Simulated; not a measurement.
## Molecular dynamics, with input and output: HfHClF4 (part 1 of 3)

HfHClF4, computed with RKS B3LYP/def2-SVP.

It belongs to a series of runs on one base structure; here: dynamics from the highest image of the converged band. Figures and captions count atoms from 1; the log counts them from 0 in places.

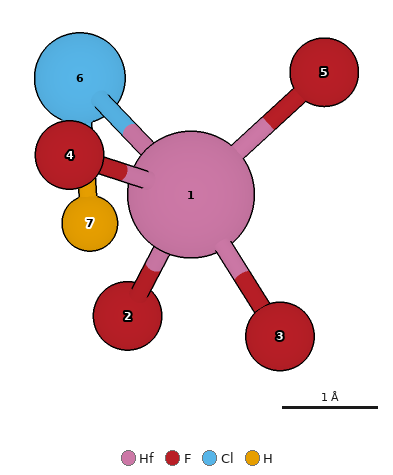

The structure as given in the input (ball-and-stick view, seen at an oblique angle; atoms are numbered from 1 in the order of the input). Sticks mark near contacts. Bond lengths as drawn: Cl–H 1.53 Å, Cl–Hf 2.67 Å and F–Hf 1.90 to 2.12 Å.

**Input**
```yaml
crystal:
  periodic: [false, false, false]
  atoms:
    - { symbol: Hf, position_ang: [-0.276706, -0.000647, -0.024033] }
    - { symbol: F, position_ang: [-0.09554, 0.189569, 2.075404] }
    - { symbol: F, position_ang: [1.622029, -0.136963, -0.099226] }
    - { symbol: F, position_ang: [-0.645687, 1.603307, -0.975976] }
    - { symbol: F, position_ang: [-0.743294, -1.511473, -1.084638] }
    - { symbol: Cl, position_ang: [-2.564732, -0.195438, 1.342199] }
    - { symbol: H, position_ang: [-1.28087, 0.051646, 2.142271] }
basis:
  gaussian: { orbitals: def2-SVP }
hamiltonian:
  xc: b3lyp
md:
  timestep: 0.5
  n_steps: 154
  ensemble: nve
  temperature: 100.0
  initial_velocities: maxwell_boltzmann
  seed: 11323
```

Run on 2 threads of Arm Neoverse V2, 24 GiB of memory available, shared host.

Run as:
```bash
dft run input.yaml --threads 2 --pin off --max-ram 3072MiB --backend cpu --events-out ev --progress --plain --runs-dir out
```

**The program's output**
```
Engine: dft, aarch64-unknown-linux-gnu
Functional definition: B3LYP
  parameter a0 = 0.2
  parameter ax = 0.72
  parameter ac = 0.81
  exchange = (1 - a0 - ax)*slater_x + ax*b88_x + a0*exact_x
  correlation = (1 - ac)*vwn_rpa_c + ac*lyp_c
1121 factors; integrals over basis functions are off by at most 4.0e-4 eV
mean field evaluation 1: about -24703.2708 eV, gradient 6.8e1 eV
mean field evaluation 2: about -24661.1471 eV, gradient 1.8e2 eV
mean field evaluation 4: about -24710.7236 eV, gradient 8.4e0 eV
mean field evaluation 8: about -24710.8724 eV, gradient 3.1e-1 eV
mean field evaluation 16: about -24710.8726 eV, gradient 5.6e-5 eV
mean field -24710.87263461 eV, -908.1078196907 hartree, gradient 5.5e-5 eV, S^2 0.000000; 0 other end points of the search recorded, 0 dependent functions left out
the calculation of the forces begins
reference -24710.87294972 eV, -908.1078312708 hartree; 33, 33 occupied and 78, 78 virtual orbitals, 1121 factors
md step     0: t =     0.00 fs  T =   100.0 K  F+E_penalty+E_count = -24710.87263461 eV  E_kin = 0.064630 eV  conserved = -24710.80800461 eV  (28 SCF iters)
these checks for a lower state are left out or cut short: starts, cluster_reference, orbital_swaps, neighbouring_geometries, increment
1121 factors; integrals over basis functions are off by at most 4.0e-4 eV
mean field -24710.87234874 eV, -908.1078091853 hartree, gradient 1.1e-5 eV, S^2 0.000000; 0 other end points of the search recorded, 0 dependent functions left out
the calculation of the forces begins
reference -24710.87266380 eV, -908.1078207636 hartree; 33, 33 occupied and 78, 78 virtual orbitals, 1121 factors
md step     1: t =     0.50 fs  T =    99.6 K  F+E_penalty+E_count = -24710.87234874 eV  E_kin = 0.064344 eV  conserved = -24710.80800432 eV  (32 SCF iters)
[... from here on the SCF iterations and repeated set-up lines of each step are left out, up to the last step ...]
md step     2: t =     1.00 fs  T =    98.1 K  F+E_penalty+E_count = -24710.87141536 eV  E_kin = 0.063413 eV  conserved = -24710.80800251 eV  (32 SCF iters)
md step     3: t =     1.50 fs  T =    95.7 K  F+E_penalty+E_count = -24710.86986474 eV  E_kin = 0.061865 eV  conserved = -24710.80799928 eV  (32 SCF iters)
md step     4: t =     2.00 fs  T =    92.5 K  F+E_penalty+E_count = -24710.86774958 eV  E_kin = 0.059755 eV  conserved = -24710.80799480 eV  (32 SCF iters)
md step     5: t =     2.50 fs  T =    88.4 K  F+E_penalty+E_count = -24710.86514232 eV  E_kin = 0.057153 eV  conserved = -24710.80798910 eV  (32 SCF iters)
md step     6: t =     3.00 fs  T =    83.8 K  F+E_penalty+E_count = -24710.86213187 eV  E_kin = 0.054150 eV  conserved = -24710.80798227 eV  (32 SCF iters)
md step     7: t =     3.50 fs  T =    78.7 K  F+E_penalty+E_count = -24710.85882056 eV  E_kin = 0.050845 eV  conserved = -24710.80797545 eV  (32 SCF iters)
md step     8: t =     4.00 fs  T =    73.3 K  F+E_penalty+E_count = -24710.85531712 eV  E_kin = 0.047349 eV  conserved = -24710.80796847 eV  (32 SCF iters)
md step     9: t =     4.50 fs  T =    67.7 K  F+E_penalty+E_count = -24710.85173344 eV  E_kin = 0.043772 eV  conserved = -24710.80796161 eV  (32 SCF iters)
md step    10: t =     5.00 fs  T =    62.2 K  F+E_penalty+E_count = -24710.84817902 eV  E_kin = 0.040224 eV  conserved = -24710.80795514 eV  (32 SCF iters)
md step    11: t =     5.50 fs  T =    57.0 K  F+E_penalty+E_count = -24710.84475634 eV  E_kin = 0.036807 eV  conserved = -24710.80794945 eV  (32 SCF iters)
md step    12: t =     6.00 fs  T =    52.0 K  F+E_penalty+E_count = -24710.84155615 eV  E_kin = 0.033611 eV  conserved = -24710.80794470 eV  (33 SCF iters)
md step    13: t =     6.50 fs  T =    47.5 K  F+E_penalty+E_count = -24710.83865413 eV  E_kin = 0.030713 eV  conserved = -24710.80794107 eV  (33 SCF iters)
md step    14: t =     7.00 fs  T =    43.6 K  F+E_penalty+E_count = -24710.83610832 eV  E_kin = 0.028170 eV  conserved = -24710.80793863 eV  (34 SCF iters)
md step    15: t =     7.50 fs  T =    40.3 K  F+E_penalty+E_count = -24710.83395777 eV  E_kin = 0.026020 eV  conserved = -24710.80793738 eV  (25 SCF iters)
md step    16: t =     8.00 fs  T =    37.6 K  F+E_penalty+E_count = -24710.83222245 eV  E_kin = 0.024285 eV  conserved = -24710.80793726 eV  (24 SCF iters)
md step    17: t =     8.50 fs  T =    35.5 K  F+E_penalty+E_count = -24710.83090449 eV  E_kin = 0.022966 eV  conserved = -24710.80793812 eV  (24 SCF iters)
md step    18: t =     9.00 fs  T =    34.1 K  F+E_penalty+E_count = -24710.82999036 eV  E_kin = 0.022051 eV  conserved = -24710.80793976 eV  (29 SCF iters)
md step    19: t =     9.50 fs  T =    33.3 K  F+E_penalty+E_count = -24710.82945399 eV  E_kin = 0.021512 eV  conserved = -24710.80794197 eV  (24 SCF iters)
md step    20: t =    10.00 fs  T =    33.0 K  F+E_penalty+E_count = -24710.82926028 eV  E_kin = 0.021316 eV  conserved = -24710.80794450 eV  (24 SCF iters)
md step    21: t =    10.50 fs  T =    33.1 K  F+E_penalty+E_count = -24710.82936882 eV  E_kin = 0.021422 eV  conserved = -24710.80794714 eV  (24 SCF iters)
md step    22: t =    11.00 fs  T =    33.7 K  F+E_penalty+E_count = -24710.82973740 eV  E_kin = 0.021788 eV  conserved = -24710.80794971 eV  (25 SCF iters)
md step    23: t =    11.50 fs  T =    34.6 K  F+E_penalty+E_count = -24710.83032489 eV  E_kin = 0.022373 eV  conserved = -24710.80795207 eV  (24 SCF iters)
md step    24: t =    12.00 fs  T =    35.8 K  F+E_penalty+E_count = -24710.83109355 eV  E_kin = 0.023139 eV  conserved = -24710.80795413 eV  (24 SCF iters)
md step    25: t =    12.50 fs  T =    37.2 K  F+E_penalty+E_count = -24710.83201065 eV  E_kin = 0.024055 eV  conserved = -24710.80795607 eV  (24 SCF iters)
md step    26: t =    13.00 fs  T =    38.8 K  F+E_penalty+E_count = -24710.83304813 eV  E_kin = 0.025091 eV  conserved = -24710.80795748 eV  (24 SCF iters)
md step    27: t =    13.50 fs  T =    40.6 K  F+E_penalty+E_count = -24710.83418370 eV  E_kin = 0.026225 eV  conserved = -24710.80795862 eV  (24 SCF iters)
md step    28: t =    14.00 fs  T =    42.5 K  F+E_penalty+E_count = -24710.83539912 eV  E_kin = 0.027440 eV  conserved = -24710.80795959 eV  (24 SCF iters)
md step    29: t =    14.50 fs  T =    44.4 K  F+E_penalty+E_count = -24710.83667903 eV  E_kin = 0.028719 eV  conserved = -24710.80796048 eV  (24 SCF iters)
md step    30: t =    15.00 fs  T =    46.5 K  F+E_penalty+E_count = -24710.83800946 eV  E_kin = 0.030048 eV  conserved = -24710.80796139 eV  (24 SCF iters)
md step    31: t =    15.50 fs  T =    48.6 K  F+E_penalty+E_count = -24710.83937611 eV  E_kin = 0.031414 eV  conserved = -24710.80796242 eV  (24 SCF iters)
md step    32: t =    16.00 fs  T =    50.7 K  F+E_penalty+E_count = -24710.84076296 eV  E_kin = 0.032799 eV  conserved = -24710.80796363 eV  (33 SCF iters)
md step    33: t =    16.50 fs  T =    52.9 K  F+E_penalty+E_count = -24710.84215102 eV  E_kin = 0.034186 eV  conserved = -24710.80796507 eV  (33 SCF iters)
md step    34: t =    17.00 fs  T =    55.0 K  F+E_penalty+E_count = -24710.84351812 eV  E_kin = 0.035551 eV  conserved = -24710.80796727 eV  (32 SCF iters)
md step    35: t =    17.50 fs  T =    57.0 K  F+E_penalty+E_count = -24710.84483660 eV  E_kin = 0.036867 eV  conserved = -24710.80796919 eV  (32 SCF iters)
md step    36: t =    18.00 fs  T =    59.0 K  F+E_penalty+E_count = -24710.84607658 eV  E_kin = 0.038105 eV  conserved = -24710.80797128 eV  (32 SCF iters)
md step    37: t =    18.50 fs  T =    60.7 K  F+E_penalty+E_count = -24710.84720469 eV  E_kin = 0.039231 eV  conserved = -24710.80797347 eV  (32 SCF iters)
md step    38: t =    19.00 fs  T =    62.2 K  F+E_penalty+E_count = -24710.84818573 eV  E_kin = 0.040210 eV  conserved = -24710.80797567 eV  (32 SCF iters)
md step    39: t =    19.50 fs  T =    63.4 K  F+E_penalty+E_count = -24710.84898420 eV  E_kin = 0.041006 eV  conserved = -24710.80797776 eV  (32 SCF iters)
md step    40: t =    20.00 fs  T =    64.3 K  F+E_penalty+E_count = -24710.84956610 eV  E_kin = 0.041586 eV  conserved = -24710.80797961 eV  (29 SCF iters)
md step    41: t =    20.50 fs  T =    64.9 K  F+E_penalty+E_count = -24710.84990087 eV  E_kin = 0.041920 eV  conserved = -24710.80798113 eV  (32 SCF iters)
md step    42: t =    21.00 fs  T =    65.0 K  F+E_penalty+E_count = -24710.84996323 eV  E_kin = 0.041981 eV  conserved = -24710.80798218 eV  (32 SCF iters)
md step    43: t =    21.50 fs  T =    64.6 K  F+E_penalty+E_count = -24710.84973501 eV  E_kin = 0.041752 eV  conserved = -24710.80798271 eV  (32 SCF iters)
md step    44: t =    22.00 fs  T =    63.8 K  F+E_penalty+E_count = -24710.84920668 eV  E_kin = 0.041224 eV  conserved = -24710.80798262 eV  (32 SCF iters)
md step    45: t =    22.50 fs  T =    62.5 K  F+E_penalty+E_count = -24710.84837848 eV  E_kin = 0.040397 eV  conserved = -24710.80798187 eV  (32 SCF iters)
md step    46: t =    23.00 fs  T =    60.8 K  F+E_penalty+E_count = -24710.84726136 eV  E_kin = 0.039281 eV  conserved = -24710.80798043 eV  (32 SCF iters)
md step    47: t =    23.50 fs  T =    58.6 K  F+E_penalty+E_count = -24710.84587721 eV  E_kin = 0.037899 eV  conserved = -24710.80797832 eV  (32 SCF iters)
md step    48: t =    24.00 fs  T =    56.1 K  F+E_penalty+E_count = -24710.84425884 eV  E_kin = 0.036283 eV  conserved = -24710.80797558 eV  (32 SCF iters)
md step    49: t =    24.50 fs  T =    53.3 K  F+E_penalty+E_count = -24710.84244933 eV  E_kin = 0.034477 eV  conserved = -24710.80797227 eV  (32 SCF iters)
md step    50: t =    25.00 fs  T =    50.3 K  F+E_penalty+E_count = -24710.84050053 eV  E_kin = 0.032533 eV  conserved = -24710.80796799 eV  (32 SCF iters)
md step    51: t =    25.50 fs  T =    47.2 K  F+E_penalty+E_count = -24710.83847364 eV  E_kin = 0.030510 eV  conserved = -24710.80796384 eV  (32 SCF iters)
md step    52: t =    26.00 fs  T =    44.1 K  F+E_penalty+E_count = -24710.83643446 eV  E_kin = 0.028475 eV  conserved = -24710.80795946 eV  (32 SCF iters)
md step    53: t =    26.50 fs  T =    41.0 K  F+E_penalty+E_count = -24710.83445324 eV  E_kin = 0.026498 eV  conserved = -24710.80795498 eV  (32 SCF iters)
md step    54: t =    27.00 fs  T =    38.1 K  F+E_penalty+E_count = -24710.83260194 eV  E_kin = 0.024651 eV  conserved = -24710.80795057 eV  (32 SCF iters)
md step    55: t =    27.50 fs  T =    35.6 K  F+E_penalty+E_count = -24710.83095170 eV  E_kin = 0.023005 eV  conserved = -24710.80794638 eV  (32 SCF iters)
md step    56: t =    28.00 fs  T =    33.5 K  F+E_penalty+E_count = -24710.82957033 eV  E_kin = 0.021628 eV  conserved = -24710.80794258 eV  (32 SCF iters)
md step    57: t =    28.50 fs  T =    31.8 K  F+E_penalty+E_count = -24710.82851972 eV  E_kin = 0.020580 eV  conserved = -24710.80793929 eV  (32 SCF iters)
md step    58: t =    29.00 fs  T =    30.8 K  F+E_penalty+E_count = -24710.82785349 eV  E_kin = 0.019917 eV  conserved = -24710.80793666 eV  (32 SCF iters)
md step    59: t =    29.50 fs  T =    30.5 K  F+E_penalty+E_count = -24710.82761473 eV  E_kin = 0.019680 eV  conserved = -24710.80793487 eV  (29 SCF iters)
md step    60: t =    30.00 fs  T =    30.8 K  F+E_penalty+E_count = -24710.82783388 eV  E_kin = 0.019900 eV  conserved = -24710.80793391 eV  (32 SCF iters)
md step    61: t =    30.50 fs  T =    31.9 K  F+E_penalty+E_count = -24710.82852750 eV  E_kin = 0.020594 eV  conserved = -24710.80793389 eV  (32 SCF iters)
md step    62: t =    31.00 fs  T =    33.7 K  F+E_penalty+E_count = -24710.82969703 eV  E_kin = 0.021762 eV  conserved = -24710.80793484 eV  (32 SCF iters)
md step    63: t =    31.50 fs  T =    36.2 K  F+E_penalty+E_count = -24710.83132837 eV  E_kin = 0.023392 eV  conserved = -24710.80793682 eV  (33 SCF iters)
md step    64: t =    32.00 fs  T =    39.4 K  F+E_penalty+E_count = -24710.83339166 eV  E_kin = 0.025452 eV  conserved = -24710.80793967 eV  (33 SCF iters)
md step    65: t =    32.50 fs  T =    43.2 K  F+E_penalty+E_count = -24710.83584230 eV  E_kin = 0.027899 eV  conserved = -24710.80794336 eV  (33 SCF iters)
md step    66: t =    33.00 fs  T =    47.5 K  F+E_penalty+E_count = -24710.83862181 eV  E_kin = 0.030674 eV  conserved = -24710.80794781 eV  (33 SCF iters)
md step    67: t =    33.50 fs  T =    52.2 K  F+E_penalty+E_count = -24710.84165944 eV  E_kin = 0.033707 eV  conserved = -24710.80795288 eV  (25 SCF iters)
md step    68: t =    34.00 fs  T =    57.1 K  F+E_penalty+E_count = -24710.84487416 eV  E_kin = 0.036916 eV  conserved = -24710.80795843 eV  (25 SCF iters)
md step    69: t =    34.50 fs  T =    62.2 K  F+E_penalty+E_count = -24710.84817713 eV  E_kin = 0.040213 eV  conserved = -24710.80796447 eV  (25 SCF iters)
md step    70: t =    35.00 fs  T =    67.3 K  F+E_penalty+E_count = -24710.85147366 eV  E_kin = 0.043503 eV  conserved = -24710.80797049 eV  (25 SCF iters)
md step    71: t =    35.50 fs  T =    72.2 K  F+E_penalty+E_count = -24710.85466717 eV  E_kin = 0.046691 eV  conserved = -24710.80797643 eV  (33 SCF iters)
md step    72: t =    36.00 fs  T =    76.9 K  F+E_penalty+E_count = -24710.85766199 eV  E_kin = 0.049680 eV  conserved = -24710.80798211 eV  (33 SCF iters)
md step    73: t =    36.50 fs  T =    81.0 K  F+E_penalty+E_count = -24710.86036725 eV  E_kin = 0.052380 eV  conserved = -24710.80798724 eV  (33 SCF iters)
md step    74: t =    37.00 fs  T =    84.7 K  F+E_penalty+E_count = -24710.86270106 eV  E_kin = 0.054710 eV  conserved = -24710.80799132 eV  (33 SCF iters)
md step    75: t =    37.50 fs  T =    87.6 K  F+E_penalty+E_count = -24710.86459589 eV  E_kin = 0.056601 eV  conserved = -24710.80799449 eV  (33 SCF iters)
md step    76: t =    38.00 fs  T =    89.8 K  F+E_penalty+E_count = -24710.86600195 eV  E_kin = 0.058006 eV  conserved = -24710.80799627 eV  (33 SCF iters)
md step    77: t =    38.50 fs  T =    91.1 K  F+E_penalty+E_count = -24710.86689237 eV  E_kin = 0.058896 eV  conserved = -24710.80799644 eV  (33 SCF iters)
md step    78: t =    39.00 fs  T =    91.7 K  F+E_penalty+E_count = -24710.86726639 eV  E_kin = 0.059271 eV  conserved = -24710.80799504 eV  (29 SCF iters)
md step    79: t =    39.50 fs  T =    91.5 K  F+E_penalty+E_count = -24710.86715057 eV  E_kin = 0.059159 eV  conserved = -24710.80799173 eV  (33 SCF iters)
md step    80: t =    40.00 fs  T =    90.7 K  F+E_penalty+E_count = -24710.86659952 eV  E_kin = 0.058613 eV  conserved = -24710.80798684 eV  (33 SCF iters)
md step    81: t =    40.50 fs  T =    89.3 K  F+E_penalty+E_count = -24710.86569260 eV  E_kin = 0.057712 eV  conserved = -24710.80798067 eV  (33 SCF iters)
md step    82: t =    41.00 fs  T =    87.5 K  F+E_penalty+E_count = -24710.86452898 eV  E_kin = 0.056555 eV  conserved = -24710.80797369 eV  (33 SCF iters)
md step    83: t =    41.50 fs  T =    85.5 K  F+E_penalty+E_count = -24710.86322020 eV  E_kin = 0.055254 eV  conserved = -24710.80796647 eV  (33 SCF iters)
md step    84: t =    42.00 fs  T =    83.4 K  F+E_penalty+E_count = -24710.86188089 eV  E_kin = 0.053921 eV  conserved = -24710.80795967 eV  (33 SCF iters)
md step    85: t =    42.50 fs  T =    81.5 K  F+E_penalty+E_count = -24710.86061858 eV  E_kin = 0.052665 eV  conserved = -24710.80795393 eV  (33 SCF iters)
md step    86: t =    43.00 fs  T =    79.8 K  F+E_penalty+E_count = -24710.85952334 eV  E_kin = 0.051574 eV  conserved = -24710.80794981 eV  (33 SCF iters)
md step    87: t =    43.50 fs  T =    78.5 K  F+E_penalty+E_count = -24710.85865901 eV  E_kin = 0.050711 eV  conserved = -24710.80794781 eV  (33 SCF iters)
md step    88: t =    44.00 fs  T =    77.5 K  F+E_penalty+E_count = -24710.85805658 eV  E_kin = 0.050108 eV  conserved = -24710.80794808 eV  (33 SCF iters)
md step    89: t =    44.50 fs  T =    77.0 K  F+E_penalty+E_count = -24710.85771201 eV  E_kin = 0.049762 eV  conserved = -24710.80795047 eV  (33 SCF iters)
md step    90: t =    45.00 fs  T =    76.8 K  F+E_penalty+E_count = -24710.85758929 eV  E_kin = 0.049635 eV  conserved = -24710.80795459 eV  (33 SCF iters)
```
